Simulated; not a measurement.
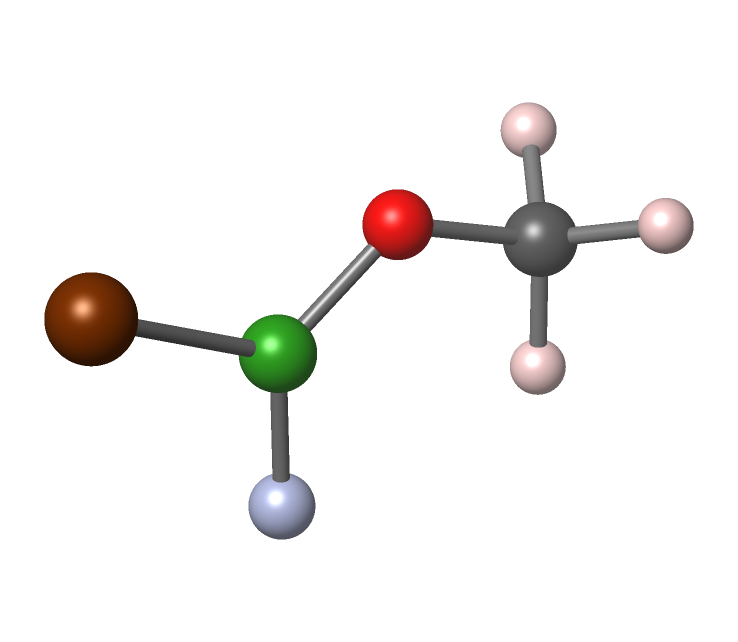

Rendered structure (ball-and-stick style). Every bond is drawn as one stick, whatever its order. Colours: boron green, bromine brown, oxygen red, carbon dark grey, hydrogen pink, fluorine light blue.

Computed geometry: PBE0-D4/def2-TZVP optimisation.

Count the atoms of each element.

Answer. CH₃BBrFO, 8 atoms: 1 carbon, 3 hydrogen, 1 boron, 1 bromine, 1 fluorine and 1 oxygen.

How many bonds of each kind are drawn?

Answer. 3 C–H, 1 B–Br, 1 C–O, 1 B–O, 1 B–F. Sticks follow a distance rule.

The PBE0-D4/def2-TZVP run behind this (8 atoms in its input) took 4.2 min on 4 threads of Intel Xeon at 2.7 GHz. The host was shared, and the program was a development build.
